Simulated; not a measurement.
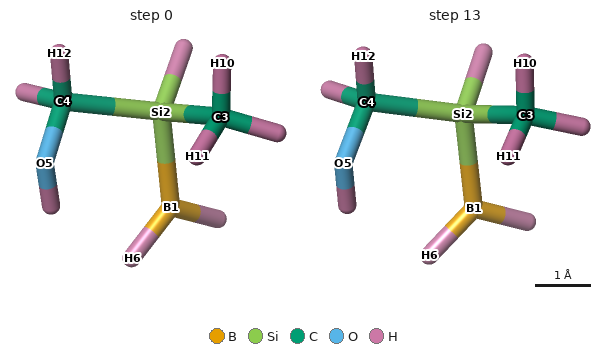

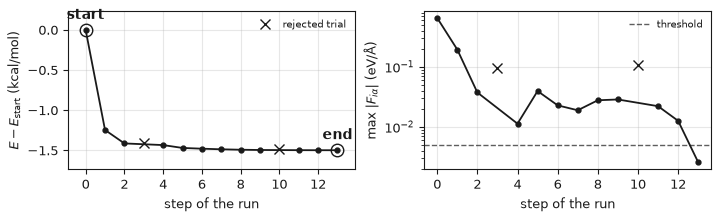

First and last geometry of a relaxation of C₂H₉BOSi, with the history of the run. A stick model, seen from a free direction.

The start comes from PBE-D4/def2-SVP.

Computed with an electronic-structure code, RKS PBE0-D4/def2-TZVP. Set-up: force threshold 0.005 eV/Å; at most 150 steps.

Question: Read the history and describe the run.

Answer: It converged. After 11 accepted moves (13 points after the start) the energy has fallen by 1.50 kcal/mol. The largest force component goes from 0.65 to 0.0026 eV/Å. The line search rejected the trial steps at points 3, 10 of the run, counted from 0. The largest move after the best rigid fit is that of an H atom, 0.25 Å. Largest moves by element: H 0.25 Å, O 0.09 Å, Si 0.06 Å, C 0.05 Å, B 0.04 Å. Near-neighbour distances that change, for instance: C–Si 1.924 → 1.898 Å, C–Si 1.907 → 1.882 Å, B–H 1.217 → 1.197 Å, C–H 1.118 → 1.099 Å. Bond angles that change, for instance: B–Si–H 112.8° → 109.9°, C–Si–C 106.7° → 109.3°, Si–B–H 123.1° → 121.1°. Cost: 37 s on 4 threads of AMD EPYC 9B14, with other jobs on the host.
